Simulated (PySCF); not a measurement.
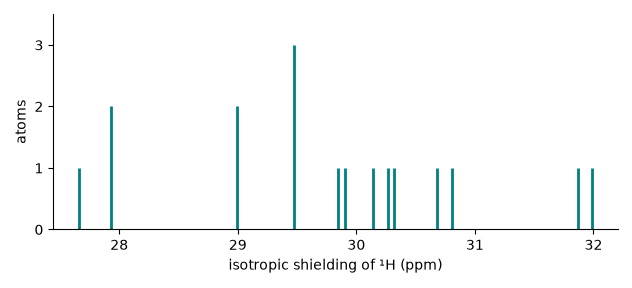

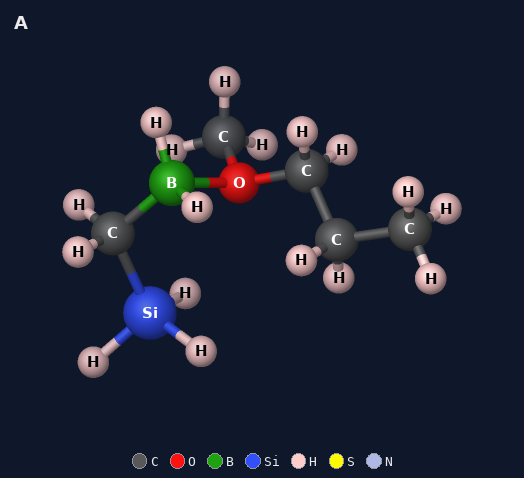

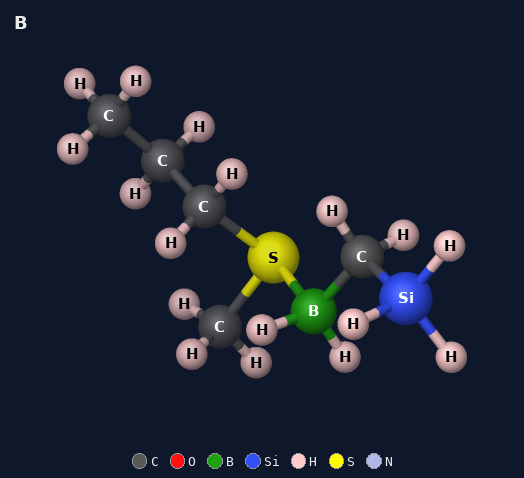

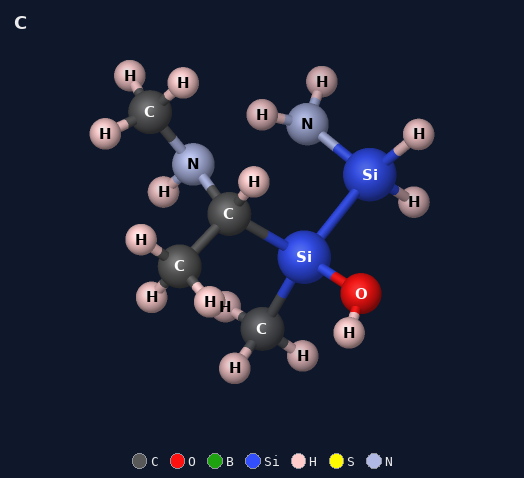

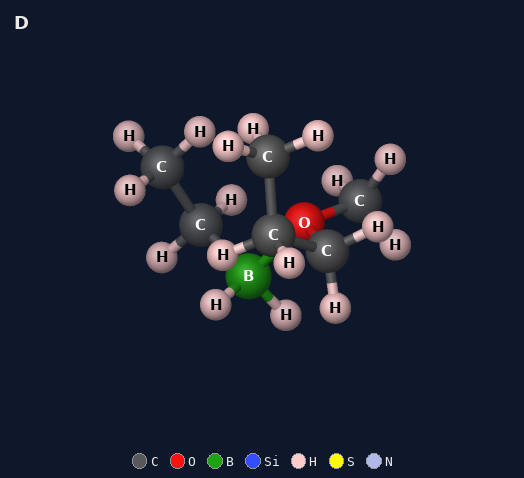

The sticks are computed shieldings of one of the molecules, for one fixed geometry (GFN2-xTB) with near-equal lines merged to their mean. Low shielding means a high chemical shift. Method: GIAO PBE0/pcSseg-1 NMR shielding, non-relativistic, gas phase (PySCF 2.14.0).

Match the spectrum to a structure.

Answer. B, `CCC[S@+](C)[BH2-]C[SiH3]`. Its 17 H atoms give lines at 27.66, 27.93 (2 atoms), 28.99 (2 atoms), 29.47 (3 atoms), 29.85, 29.90, 30.14, 30.27, 30.31, 30.68, 30.80, 31.87, 31.99 ppm.

The geometry is semi-empirical. Around B, Si such bond lengths and angles can be off by a tenth of an ångström or more and by several degrees, and values that hang on the shape move with them.

Run times: 4 timed runs behind this (PBE0/pcSseg-1 NMR shielding; inputs of 25 atoms) needed 90 s to 1.9 min of wall time each, on one thread of Arm Neoverse N1. The hosts were shared with other jobs, which can slow a run.
